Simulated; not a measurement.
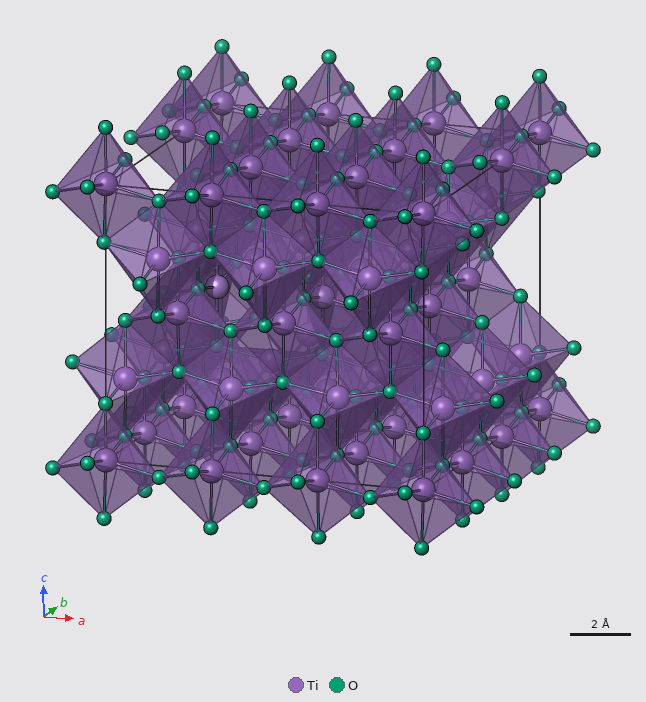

Figure 1. The structure as given in the input (polyhedral view of the cell of the calculation, seen slightly off an axis; polyhedra are completed across the faces of the cell). An atom can appear more than once, as a periodic image.

Geometry relaxation of Ti36O71 (part 1 of 3)

Ti36O71 (defect cell, 107 atoms in the cell), computed with DFT, PBEsol, PAW, plane waves.

The input
```yaml
crystal:
  lattice:
    - [11.311282, 0.000005, -0.000027]
    - [0.000005, 11.311282, -0.000027]
    - [-0.000023, -0.000023, 9.548388]
  atoms:
    - { symbol: Ti, position: [0.998798, 0.002496, 0.001345] }
    - { symbol: Ti, position: [0.000196, 0.332801, 0.004267] }
    - { symbol: Ti, position: [0.002651, 0.666236, 0.000233] }
    - { symbol: Ti, position: [0.333314, 0.998807, 0.998081] }
    - { symbol: Ti, position: [0.334389, 0.333654, 0.000795] }
    - { symbol: Ti, position: [0.333108, 0.668428, 0.001298] }
    - { symbol: Ti, position: [0.665925, 0.000861, 0.000244] }
    - { symbol: Ti, position: [0.667156, 0.333130, 0.001939] }
    - { symbol: Ti, position: [0.664840, 0.664665, 0.999156] }
    - { symbol: Ti, position: [0.999945, 0.167949, 0.248133] }
    - { symbol: Ti, position: [0.002496, 0.500666, 0.249396] }
    - { symbol: Ti, position: [0.999382, 0.833925, 0.244706] }
    - { symbol: Ti, position: [0.334609, 0.165699, 0.248291] }
    - { symbol: Ti, position: [0.336618, 0.501928, 0.251441] }
    - { symbol: Ti, position: [0.333520, 0.832138, 0.249352] }
    - { symbol: Ti, position: [0.669841, 0.166326, 0.253036] }
    - { symbol: Ti, position: [0.670744, 0.502097, 0.248843] }
    - { symbol: Ti, position: [0.664587, 0.832171, 0.252855] }
    - { symbol: Ti, position: [0.165515, 0.998948, 0.748195] }
    - { symbol: Ti, position: [0.166709, 0.335349, 0.751696] }
    - { symbol: Ti, position: [0.167330, 0.664595, 0.751397] }
    - { symbol: Ti, position: [0.500153, 0.000723, 0.749813] }
    - { symbol: Ti, position: [0.499915, 0.333734, 0.750572] }
    - { symbol: Ti, position: [0.498858, 0.667178, 0.749262] }
    - { symbol: Ti, position: [0.830983, 0.998062, 0.750300] }
    - { symbol: Ti, position: [0.833046, 0.335762, 0.750359] }
    - { symbol: Ti, position: [0.834866, 0.664531, 0.752877] }
    - { symbol: Ti, position: [0.164510, 0.165280, 0.504039] }
    - { symbol: Ti, position: [0.167024, 0.500057, 0.501537] }
    - { symbol: Ti, position: [0.167934, 0.831783, 0.501247] }
    - { symbol: Ti, position: [0.498563, 0.166587, 0.502550] }
    - { symbol: Ti, position: [0.499647, 0.501079, 0.500399] }
    - { symbol: Ti, position: [0.501594, 0.832845, 0.500272] }
    - { symbol: Ti, position: [0.835302, 0.168555, 0.501628] }
    - { symbol: Ti, position: [0.835573, 0.502356, 0.503829] }
    - { symbol: Ti, position: [0.835579, 0.836063, 0.501712] }
    - { symbol: O, position: [0.999160, 0.999672, 0.207063] }
    - { symbol: O, position: [0.999584, 0.332501, 0.204609] }
    - { symbol: O, position: [0.002493, 0.669279, 0.208288] }
    - { symbol: O, position: [0.335699, 0.999997, 0.205450] }
    - { symbol: O, position: [0.333390, 0.335106, 0.203746] }
    - { symbol: O, position: [0.333530, 0.666461, 0.208763] }
    - { symbol: O, position: [0.666380, 0.998687, 0.214390] }
    - { symbol: O, position: [0.664887, 0.331624, 0.206718] }
    - { symbol: O, position: [0.667938, 0.666264, 0.208032] }
    - { symbol: O, position: [0.000139, 0.166088, 0.459719] }
    - { symbol: O, position: [0.000579, 0.501358, 0.461361] }
    - { symbol: O, position: [0.000055, 0.831533, 0.460078] }
    - { symbol: O, position: [0.333398, 0.164075, 0.458062] }
    - { symbol: O, position: [0.335634, 0.835646, 0.456478] }
    - { symbol: O, position: [0.664295, 0.166366, 0.458149] }
    - { symbol: O, position: [0.666983, 0.497406, 0.458265] }
    - { symbol: O, position: [0.664260, 0.836530, 0.460510] }
    - { symbol: O, position: [0.997939, 0.169768, 0.040653] }
    - { symbol: O, position: [0.994796, 0.498668, 0.041373] }
    - { symbol: O, position: [0.002311, 0.835039, 0.039586] }
    - { symbol: O, position: [0.330416, 0.168773, 0.040827] }
    - { symbol: O, position: [0.335127, 0.499383, 0.041888] }
    - { symbol: O, position: [0.333316, 0.831855, 0.044123] }
    - { symbol: O, position: [0.667597, 0.165524, 0.043793] }
    - { symbol: O, position: [0.666479, 0.500598, 0.044375] }
    - { symbol: O, position: [0.665113, 0.834971, 0.042731] }
    - { symbol: O, position: [0.995356, 0.996657, 0.791909] }
    - { symbol: O, position: [0.999591, 0.335707, 0.794506] }
    - { symbol: O, position: [0.002025, 0.666706, 0.790352] }
    - { symbol: O, position: [0.329902, 0.000503, 0.792852] }
    - { symbol: O, position: [0.331473, 0.333700, 0.791740] }
    - { symbol: O, position: [0.334960, 0.665686, 0.793891] }
    - { symbol: O, position: [0.670050, 0.000027, 0.795630] }
    - { symbol: O, position: [0.669317, 0.331916, 0.790744] }
    - { symbol: O, position: [0.662874, 0.667439, 0.793841] }
    - { symbol: O, position: [0.168553, 0.170052, 0.291459] }
    - { symbol: O, position: [0.165181, 0.501187, 0.288531] }
    - { symbol: O, position: [0.167035, 0.835762, 0.289403] }
    - { symbol: O, position: [0.498072, 0.162221, 0.290117] }
    - { symbol: O, position: [0.499293, 0.500215, 0.293767] }
    - { symbol: O, position: [0.500346, 0.837422, 0.296456] }
    - { symbol: O, position: [0.834034, 0.166839, 0.291517] }
    - { symbol: O, position: [0.833636, 0.503614, 0.291540] }
    - { symbol: O, position: [0.833300, 0.833990, 0.294968] }
    - { symbol: O, position: [0.167243, 0.000993, 0.957800] }
    - { symbol: O, position: [0.164985, 0.331948, 0.954611] }
    - { symbol: O, position: [0.167871, 0.666457, 0.958045] }
    - { symbol: O, position: [0.498406, 0.996998, 0.957527] }
    - { symbol: O, position: [0.499089, 0.332072, 0.958630] }
    - { symbol: O, position: [0.500516, 0.668997, 0.961119] }
    - { symbol: O, position: [0.832409, 0.000464, 0.956103] }
    - { symbol: O, position: [0.834075, 0.332768, 0.957896] }
    - { symbol: O, position: [0.834058, 0.667595, 0.957622] }
    - { symbol: O, position: [0.164654, 0.998447, 0.542264] }
    - { symbol: O, position: [0.167293, 0.333821, 0.543451] }
    - { symbol: O, position: [0.166202, 0.667615, 0.544791] }
    - { symbol: O, position: [0.500709, 0.998570, 0.544252] }
    - { symbol: O, position: [0.500803, 0.333089, 0.543395] }
    - { symbol: O, position: [0.497933, 0.668016, 0.538169] }
    - { symbol: O, position: [0.831316, 0.998376, 0.546797] }
    - { symbol: O, position: [0.837645, 0.331741, 0.542412] }
    - { symbol: O, position: [0.833028, 0.669353, 0.542161] }
    - { symbol: O, position: [0.168184, 0.165902, 0.704951] }
    - { symbol: O, position: [0.164248, 0.500489, 0.710684] }
    - { symbol: O, position: [0.168241, 0.834057, 0.706180] }
    - { symbol: O, position: [0.500549, 0.164796, 0.704900] }
    - { symbol: O, position: [0.498289, 0.499955, 0.710082] }
    - { symbol: O, position: [0.501768, 0.835996, 0.709371] }
    - { symbol: O, position: [0.832368, 0.165714, 0.707380] }
    - { symbol: O, position: [0.832606, 0.501429, 0.706231] }
    - { symbol: O, position: [0.832070, 0.835598, 0.709345] }
  symmetry: { detect: false }
kpoints:
  mp_grid: { grid: [1, 1, 1], shift: [0.25, 0.25, 0.25] }
hamiltonian:
  xc: pbesol
scf:
  occupations: { method: fermi_dirac, width: 0.01 }
relax:
  f_tol: 0.03
  max_steps: 80
  escape_saddle: false
  adjacent_minimum: "off"
output:
  forces: true
  eigenvalues: true
  populations: true
  write_density: true
  write_potential: true
  elf: true
  volumetric_format: npy
```

Command:
```bash
dft run in.yaml --threads 4 --pin off --max-ram 42750MiB --runs-dir r --events-out ev --progress --plain --backend cuda --devices 0, --max-vram 37GiB
```

Output
```
Pseudopotentials: kind: paw
Functional definition: PBEsol
  exchange = pbesol_x
  correlation = pbesol_c
Crystal: 107 atoms, lattice volume = 1221.669 Å³
Basis set: ecut = 420 eV, 23803 PW (Γ), exchange–correlation on 160×160×128 points (8 copies of the dense FFT grid, shifted against one another)
Bands: 536, of which v1, the nominal top of the filled ones, is band 429 counted from 1 (428 counted from 0)
Symmetry: 1 space group operations
k-points: 1
Non-local potential: Ti, projectors of the file, l = 0: 3, l = 1: 2, l = 2: 3, l = 3: 1
Non-local potential: O, projectors of the file, l = 0: 2, l = 1: 2, l = 2: 1
PAW form: soft (Blöchl's): semilocal exchange-correlation on the pseudo side does not see the compensation charge
PAW frozen core: Ti, regenerated for the run's functional, and the local potential with it (the file was generated under x = pbe(κ = 0.804, μ = 0.2195149727645171), c = pbe(β = 0.06672455060314922))
PAW frozen core: O, regenerated for the run's functional, and the local potential with it (the file was generated under x = pbe(κ = 0.804, μ = 0.2195149727645171), c = pbe(β = 0.06672455060314922))
PAW one-centre angular grid: Ti, 590 points (default); XC on 64 Gauss nodes
PAW one-centre angular grid: O, 110 points (default); XC on 64 Gauss nodes
Initial density: superposition of atomic densities (neutral atoms: chi_scale 0, normalization atom), corrected by the library's trained network
Initial wavefunctions: pseudopotential atomic-orbital guess
Functional: x = pbesol(κ = 0.804, μ = 0.12345679012345678), c = pbesol(β = 0.046)
SCF iter   1: F=—  HF=-129031.367350 eV  |F-HF|=—  |Δ(HF+E_count)|=         —  Δρ=1.68e-2  dr2=3.54e0  ethr=1.77e-3  ⟨swp⟩=5.0  Hψ=1944  notcnv=0  defer=80
preconditioner: auto → Resta (q_TF=auto, 2.572 Å⁻¹)  ε∞=8.0  [insulator: Δε(μ)=0.892 eV  Ē_g=9.559 eV  σ=0.010 eV  W_gap=1.00  n_scr=346 (ndim 8)  ℏωp=25.4 eV  f_vac=0.100  D(μ)=0.00/eV (n_scr^D=0)  ε∞_Penn≈8.0]
SCF iter   2: F=—  HF=-129030.729224 eV  |F-HF|=—  |Δ(HF+E_count)|=   6.38e-1  Δρ=7.18e-3  dr2=6.99e-1  ethr=4.13e-4  ⟨swp⟩=2.0  Hψ=838  notcnv=0  defer=100
SCF iter   3: F=—  HF=-129030.618656 eV  |F-HF|=—  |Δ(HF+E_count)|=   1.11e-1  Δρ=2.79e-3  dr2=1.63e-1  ethr=8.14e-5  ⟨swp⟩=5.0  Hψ=664  notcnv=0  defer=100
SCF iter   4: F=—  HF=-129030.595757 eV  |F-HF|=—  |Δ(HF+E_count)|=   2.29e-2  Δρ=1.06e-3  dr2=3.41e-2  ethr=1.90e-5  ⟨swp⟩=6.0  Hψ=856  notcnv=0  defer=100
SCF iter   5: F=—  HF=-129030.582704 eV  |F-HF|=—  |Δ(HF+E_count)|=   1.31e-2  Δρ=7.41e-4  dr2=1.09e-2  ethr=3.97e-6  ⟨swp⟩=2.0  Hψ=923  notcnv=0  defer=101
SCF iter   6: F=—  HF=-129030.589986 eV  |F-HF|=—  |Δ(HF+E_count)|=   7.28e-3  Δρ=2.82e-4  dr2=1.58e-3  ethr=1.27e-6  ⟨swp⟩=3.0  Hψ=843  notcnv=0  defer=101
SCF iter   7: F=—  HF=-129030.589983 eV  |F-HF|=—  |Δ(HF+E_count)|=   3.22e-6  Δρ=1.26e-4  dr2=2.52e-4  ethr=1.84e-7  ⟨swp⟩=2.0  Hψ=932  notcnv=0  defer=101
SCF iter   8: F=—  HF=-129030.590090 eV  |F-HF|=—  |Δ(HF+E_count)|=   1.06e-4  Δρ=8.96e-5  dr2=1.12e-4  ethr=2.93e-8  ⟨swp⟩=2.0  Hψ=856  notcnv=0  defer=101
SCF iter   9: F=-129030.590105 eV  HF=-129030.590102 eV  |F-HF|=3.34e-6  |Δ(HF+E_count)|=   1.19e-5  Δρ=2.44e-5  dr2=1.01e-5  ethr=2.62e-9  ⟨swp⟩=17.0  Hψ=7090  notcnv=0
SCF 1 converged in 9 iterations: F = -129030.590105 eV  dr2 = 1.01e-5
  greatest PAW one-centre occupation: 0.999 electrons in one spin orbital (limit 2), on the Ti atom at site 24 (counted from 0), in its partial waves of l = 0
relax step   1: F+E_penalty+E_count = -129030.59010492 eV  Δ(F+E_penalty+E_count) = +0.000e0 eV  max|allowed force component| = 1.510e0 eV/Å  Δτ_max = 0.0000 Å  (9 SCF iters, dr2 threshold 2.25e-5 eV, accepted)
Initial density: handed on by an earlier stage of this run
Initial wavefunctions: those handed on with the density
iter 1 solved again at ethr=5.91e-5 eV; its pass at ethr=3.10e-3 eV (dr2=5.07e-1 eV) is discarded
SCF iter   1: F=—  HF=-129031.509227 eV  |F-HF|=—  |Δ(HF+E_count)|=         —  Δρ=4.61e-3  dr2=4.36e-1  ethr=5.91e-5  ⟨swp⟩=3.0  Hψ=1338  notcnv=0  defer=97
preconditioner: auto → LDOS  [insulator: Δε(μ)=0.070 eV  Ē_g=9.666 eV  σ=0.010 eV  W_gap=0.94  n_scr=346 (ndim 8)  ℏωp=25.4 eV  f_vac=0.096  D(μ)=11.27/eV (n_scr^D=46)  ε∞_Penn≈7.9  β→1.0]
SCF iter   2: F=—  HF=-129031.529797 eV  |F-HF|=—  |Δ(HF+E_count)|=   2.06e-2  Δρ=4.83e-3  dr2=3.70e-1  ethr=5.08e-5  ⟨swp⟩=6.0  Hψ=862  notcnv=0  defer=97
preconditioner: auto → Resta (q_TF=auto, 2.572 Å⁻¹)  ε∞=7.9  [insulator: Δε(μ)=0.106 eV  Ē_g=9.667 eV  σ=0.010 eV  W_gap=0.99  n_scr=346 (ndim 8)  ℏωp=25.4 eV  f_vac=0.096  D(μ)=2.00/eV (n_scr^D=0)  ε∞_Penn≈7.9  β→0.5]
SCF iter   3: F=—  HF=-129031.466478 eV  |F-HF|=—  |Δ(HF+E_count)|=   6.33e-2  Δρ=1.55e-3  dr2=3.03e-2  ethr=4.31e-5  ⟨swp⟩=6.0  Hψ=860  notcnv=0  defer=97
SCF iter   4: F=—  HF=-129031.462565 eV  |F-HF|=—  |Δ(HF+E_count)|=   3.91e-3  Δρ=5.85e-4  dr2=3.05e-3  ethr=3.54e-6  ⟨swp⟩=3.0  Hψ=1023  notcnv=0  defer=97
SCF iter   5: F=—  HF=-129031.462441 eV  |F-HF|=—  |Δ(HF+E_count)|=   1.24e-4  Δρ=2.57e-4  dr2=1.07e-3  ethr=3.55e-7  ⟨swp⟩=2.0  Hψ=834  notcnv=0  defer=97
SCF iter   6: F=—  HF=-129031.462343 eV  |F-HF|=—  |Δ(HF+E_count)|=   9.82e-5  Δρ=1.23e-4  dr2=3.31e-4  ethr=1.25e-7  ⟨swp⟩=2.0  Hψ=835  notcnv=0  defer=97
SCF iter   7: F=—  HF=-129031.462320 eV  |F-HF|=—  |Δ(HF+E_count)|=   2.26e-5  Δρ=8.08e-5  dr2=1.14e-4  ethr=3.86e-8  ⟨swp⟩=2.0  Hψ=836  notcnv=0  defer=97
SCF iter   8: F=-129031.462312 eV  HF=-129031.462313 eV  |F-HF|=1.27e-6  |Δ(HF+E_count)|=   6.56e-6  Δρ=3.19e-5  dr2=1.39e-5  ethr=1.17e-8  ⟨swp⟩=17.0  Hψ=5548  notcnv=0
relax step   2: F+E_penalty+E_count = -129031.46231215 eV  Δ(F+E_penalty+E_count) = -8.722e-1 eV  max|allowed force component| = 8.060e-1 eV/Å  Δτ_max = 0.0614 Å  (8 SCF iters, dr2 threshold 1.00e-4 eV, accepted)
preconditioner: auto → Resta (q_TF=auto, 2.572 Å⁻¹)  ε∞=7.9  [insulator: Δε(μ)=0.118 eV  Ē_g=9.672 eV  σ=0.010 eV  W_gap=0.99  n_scr=346 (ndim 8)  ℏωp=25.4 eV  f_vac=0.096  D(μ)=1.15/eV (n_scr^D=0)  ε∞_Penn≈7.9]
relax step   3: F+E_penalty+E_count = -129031.80223823 eV  Δ(F+E_penalty+E_count) = -3.399e-1 eV  max|allowed force component| = 3.377e-1 eV/Å  Δτ_max = 0.0951 Å  (11 SCF iters, dr2 threshold 4.06e-5 eV, accepted)
preconditioner: auto → LDOS  [insulator: Δε(μ)=0.089 eV  Ē_g=9.674 eV  σ=0.010 eV  W_gap=0.98  n_scr=346 (ndim 8)  ℏωp=25.4 eV  f_vac=0.096  D(μ)=4.61/eV (n_scr^D=10)  ε∞_Penn≈7.9  β→1.0]
preconditioner: auto → Resta (q_TF=auto, 2.572 Å⁻¹)  ε∞=7.9  [insulator: Δε(μ)=0.330 eV  Ē_g=9.676 eV  σ=0.010 eV  W_gap=1.00  n_scr=346 (ndim 8)  ℏωp=25.4 eV  f_vac=0.097  D(μ)=0.00/eV (n_scr^D=0)  ε∞_Penn≈7.9  β→0.5]
relax step   4: F+E_penalty+E_count = -129031.82627280 eV  Δ(F+E_penalty+E_count) = -2.403e-2 eV  max|allowed force component| = 3.628e-1 eV/Å  Δτ_max = 0.0726 Å  (12 SCF iters, dr2 threshold 2.00e-5 eV, accepted)
preconditioner: auto → LDOS  [insulator: Δε(μ)=0.104 eV  Ē_g=9.678 eV  σ=0.010 eV  W_gap=0.99  n_scr=346 (ndim 8)  ℏωp=25.4 eV  f_vac=0.097  D(μ)=2.27/eV (n_scr^D=4)  ε∞_Penn≈7.9  β→1.0]
preconditioner: auto → Resta (q_TF=auto, 2.572 Å⁻¹)  ε∞=7.9  [insulator: Δε(μ)=0.337 eV  Ē_g=9.690 eV  σ=0.010 eV  W_gap=1.00  n_scr=346 (ndim 8)  ℏωp=25.4 eV  f_vac=0.097  D(μ)=0.00/eV (n_scr^D=0)  ε∞_Penn≈7.9  β→0.5]
relax step   5: F+E_penalty+E_count = -129031.86133912 eV  Δ(F+E_penalty+E_count) = -3.507e-2 eV  max|allowed force component| = 3.697e-1 eV/Å  Δτ_max = 0.0348 Å  (12 SCF iters, dr2 threshold 2.31e-5 eV, accepted)
preconditioner: auto → Resta (q_TF=auto, 2.572 Å⁻¹)  ε∞=7.8  [insulator: Δε(μ)=0.145 eV  Ē_g=9.715 eV  σ=0.010 eV  W_gap=1.00  n_scr=346 (ndim 8)  ℏωp=25.4 eV  f_vac=0.097  D(μ)=0.29/eV (n_scr^D=0)  ε∞_Penn≈7.8]
relax step   6: F+E_penalty+E_count = -129031.97591178 eV  Δ(F+E_penalty+E_count) = -1.146e-1 eV  max|allowed force component| = 9.423e-1 eV/Å  Δτ_max = 0.1518 Å  (11 SCF iters, dr2 threshold 1.00e-4 eV, accepted)
preconditioner: auto → LDOS  [insulator: Δε(μ)=0.071 eV  Ē_g=9.713 eV  σ=0.010 eV  W_gap=0.94  n_scr=346 (ndim 8)  ℏωp=25.4 eV  f_vac=0.100  D(μ)=10.74/eV (n_scr^D=38)  ε∞_Penn≈7.8  β→1.0]
preconditioner: auto → Resta (q_TF=auto, 2.572 Å⁻¹)  ε∞=7.8  [insulator: Δε(μ)=0.119 eV  Ē_g=9.700 eV  σ=0.010 eV  W_gap=0.99  n_scr=346 (ndim 8)  ℏωp=25.4 eV  f_vac=0.099  D(μ)=1.10/eV (n_scr^D=0)  ε∞_Penn≈7.8  β→0.5]
relax step   7: F+E_penalty+E_count = -129032.04141094 eV  Δ(F+E_penalty+E_count) = -6.550e-2 eV  max|allowed force component| = 7.683e-1 eV/Å  Δτ_max = 0.0640 Å  (8 SCF iters, dr2 threshold 1.00e-4 eV, accepted)
preconditioner: auto → Resta (q_TF=auto, 2.572 Å⁻¹)  ε∞=7.8  [insulator: Δε(μ)=0.162 eV  Ē_g=9.750 eV  σ=0.010 eV  W_gap=1.00  n_scr=346 (ndim 8)  ℏωp=25.4 eV  f_vac=0.100  D(μ)=0.12/eV (n_scr^D=0)  ε∞_Penn≈7.8]
relax step   8: F+E_penalty+E_count = -129032.07280822 eV  Δ(F+E_penalty+E_count) = -3.140e-2 eV  max|allowed force component| = 8.464e-1 eV/Å  Δτ_max = 0.2000 Å  (8 SCF iters, dr2 threshold 1.00e-4 eV, accepted)
preconditioner: auto → Resta (q_TF=auto, 2.572 Å⁻¹)  ε∞=7.8  [insulator: Δε(μ)=0.132 eV  Ē_g=9.743 eV  σ=0.010 eV  W_gap=1.00  n_scr=346 (ndim 8)  ℏωp=25.4 eV  f_vac=0.101  D(μ)=0.54/eV (n_scr^D=0)  ε∞_Penn≈7.8]
relax step   9: F+E_penalty+E_count = -129032.26766792 eV  Δ(F+E_penalty+E_count) = -1.949e-1 eV  max|allowed force component| = 3.519e-1 eV/Å  Δτ_max = 0.0982 Å  (8 SCF iters, dr2 threshold 1.00e-4 eV, accepted)
preconditioner: auto → Resta (q_TF=auto, 2.572 Å⁻¹)  ε∞=7.8  [insulator: Δε(μ)=0.129 eV  Ē_g=9.736 eV  σ=0.010 eV  W_gap=1.00  n_scr=346 (ndim 8)  ℏωp=25.4 eV  f_vac=0.100  D(μ)=0.64/eV (n_scr^D=0)  ε∞_Penn≈7.8]
```

Run time: the PBEsol relaxation behind this (107 atoms in its input) took 35 s of wall time on one NVIDIA H100 GPU, with 4 threads of AMD EPYC 7R13. The host was shared with other jobs. The program was a development build.
